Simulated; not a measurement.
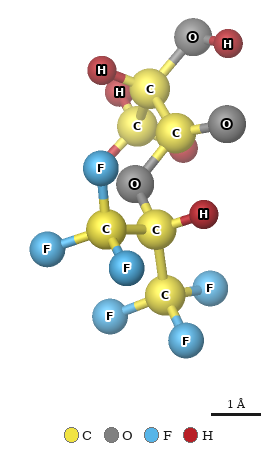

Starting structure of C6H6F6O3. The picture is a ball-and-stick view, seen from a free direction.

The start comes from PBE-D4/def2-SVP.

Level of theory: RKS PBE0-D4/def2-TZVP.

Input file:
```yaml
crystal:
  periodic: [false, false, false]
  atoms:
    - {symbol: C, position_ang: [-2.332326, 0.637314, -1.261711]}
    - {symbol: C, position_ang: [-1.768904, 1.374155, -0.039207]}
    - {symbol: O, position_ang: [-1.959604, 2.760145, -0.143411]}
    - {symbol: C, position_ang: [-0.288824, 1.079812, 0.147344]}
    - {symbol: O, position_ang: [0.570124, 1.938755, 0.183986]}
    - {symbol: O, position_ang: [-0.040646, -0.256688, 0.268834]}
    - {symbol: C, position_ang: [1.320318, -0.639727, 0.409201]}
    - {symbol: C, position_ang: [1.689913, -1.492781, -0.815193]}
    - {symbol: F, position_ang: [1.514036, -0.752776, -1.930728]}
    - {symbol: F, position_ang: [2.979715, -1.873570, -0.753263]}
    - {symbol: F, position_ang: [0.922816, -2.591148, -0.917510]}
    - {symbol: C, position_ang: [1.480958, -1.340741, 1.768118]}
    - {symbol: F, position_ang: [1.058033, -0.508487, 2.741840]}
    - {symbol: F, position_ang: [2.775436, -1.636883, 1.991427]}
    - {symbol: F, position_ang: [0.764329, -2.475217, 1.843907]}
    - {symbol: H, position_ang: [-2.232890, -0.459636, -1.150076]}
    - {symbol: H, position_ang: [-3.402577, 0.895209, -1.373894]}
    - {symbol: H, position_ang: [-1.800196, 0.960022, -2.178716]}
    - {symbol: H, position_ang: [-2.273229, 0.971209, 0.877290]}
    - {symbol: H, position_ang: [-1.070714, 3.160721, -0.031912]}
    - {symbol: H, position_ang: [1.969732, 0.260914, 0.410576]}
basis:
  gaussian: {orbitals: def2-TZVP}
hamiltonian: {xc: pbe0, dispersion: d4}
relax: {f_tol: 0.005, max_steps: 150}
```

What does the optimiser find from here?

Answer. The largest move after the best rigid fit is that of F15, 0.093 Å. By element the largest moves are F 0.093 Å, O 0.073 Å, H 0.058 Å, C 0.038 Å. Among the contacts that change: C2–H19 1.121 → 1.100 Å, C4–O5 1.215 → 1.198 Å, C1–H16 1.107 → 1.091 Å, C12–F15 1.344 → 1.328 Å. After 14 accepted moves (15 points after the start) the energy has fallen by 10.5 kJ/mol. Largest force component: 1.1 eV/Å at the start, 0.0021 eV/Å at the end. The line search rejected the trial step at point 11 of the run, counted from 0.

Step by step:

```tsv
step	E − E(0), kJ/mol	largest force component, eV/Å	note
0	0.00	1.1010	
1	-9.17	0.3129	
2	-10.36	0.1057	
3	-10.40	0.0978	
4	-10.41	0.0710	
5	-10.46	0.0174	
6	-10.47	0.0063	
7	-10.47	0.0110	
8	-10.49	0.0122	
9	-10.50	0.0091	
10	-10.50	0.0065	
11	-10.50	0.0394	rejected
12	-10.50	0.0099	
13	-10.50	0.0052	
14	-10.50	0.0041	
15	-10.50	0.0021
```

Final geometry:

```xyz
21

C    -2.3116    0.6494   -1.2685
C    -1.7569    1.3392   -0.0308
O    -1.9725    2.7185   -0.0854
C    -0.2825    1.0670    0.1279
O     0.5651    1.9133    0.1182
O    -0.0321   -0.2518    0.2822
C     1.3141   -0.6319    0.4139
C     1.6831   -1.4844   -0.8012
F     1.4841   -0.7644   -1.9068
F     2.9648   -1.8367   -0.7606
F     0.9462   -2.5860   -0.8940
C     1.4720   -1.3300    1.7650
F     1.1230   -0.4793    2.7314
F     2.7370   -1.6893    1.9653
F     0.7058   -2.4094    1.8742
H    -2.2136   -0.4342   -1.1948
H    -3.3673    0.9043   -1.3628
H    -1.7925    0.9991   -2.1630
H    -2.2473    0.9225    0.8608
H    -1.1087    3.1486   -0.0383
H     1.9652    0.2462    0.4140
```

After the run, drawn alike:

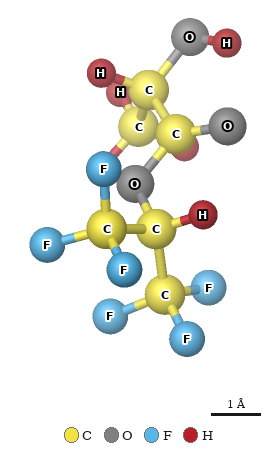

The PBE0-D4/def2-TZVP relaxation behind this (21 atoms in its input) took 23 s of wall time on one NVIDIA H100 GPU, with 11 threads (processor not recorded). The program was a development build.
